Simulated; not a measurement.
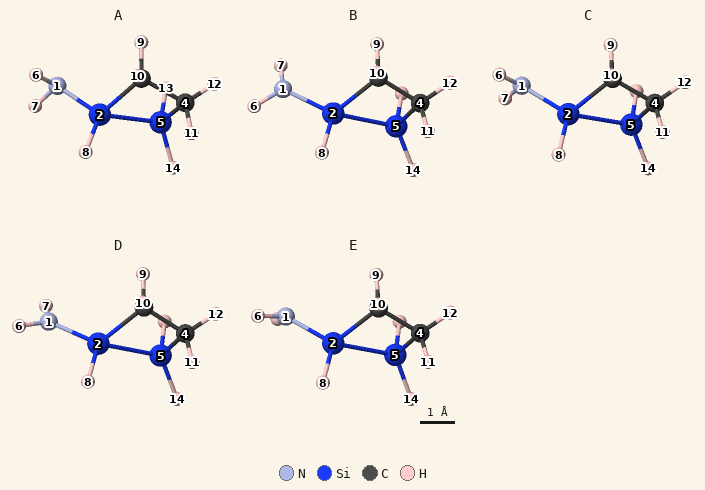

5 geometries from one relaxation of C$_{2}$H$_{9}$NSi$_{2}$, in shuffled order. Style: ball-and-stick. Shown from a free direction.

The run was meant to prepare an end point of a later path (torsion) calculation, from a guessed geometry; whether the relaxed structure still is that end point isn't judged here.

All numbers below come from RKS B3LYP-D4/def2-SVP. (no spin polarisation; force threshold 0.015 eV/Å; at most 40 steps)

> Put them in the order of the run, from the start to the converged end.

A, C, E, D, B. They are steps 0, 5, 9, 12, 19, at +0.779 eV, +0.080 eV, +0.058 eV, +0.017 eV relative to the last. The energy falls by 0.779 eV in 17 accepted moves (19 points after the start). Largest force component: 4.7 eV/Å at the start, 0.013 eV/Å at the end. The line search rejected the trial steps at points 3, 8 of the run, counted from 0. The atom that moves furthest after the best rigid fit is an H atom (1.26 Å). Largest moves by element: H 1.26 Å, N 0.39 Å, Si 0.13 Å, C 0.07 Å. Some distances before and after: Si–Si 2.249 → 2.361 Å, N–Si 1.649 → 1.730 Å, C–H 1.166 → 1.104 Å, H–Si 1.434 → 1.495 Å. Bond angles that change, for instance: H–N–H 100.3° → 111.4°, Si–Si–H 116.4° → 127.1°, N–Si–Si 119.1° → 129.4°.

The B3LYP-D4/def2-SVP relaxation behind this (14 atoms in its input) took 78 s of wall time on 2 threads of Arm Neoverse V1, with a peak memory of 0.3 GiB. The command was `dft run input.yaml --threads 2 --pin off --max-ram 3072MiB --backend cpu --events-out ev --progress --plain --runs-dir out`. The host was shared with other jobs. The program was a development build.
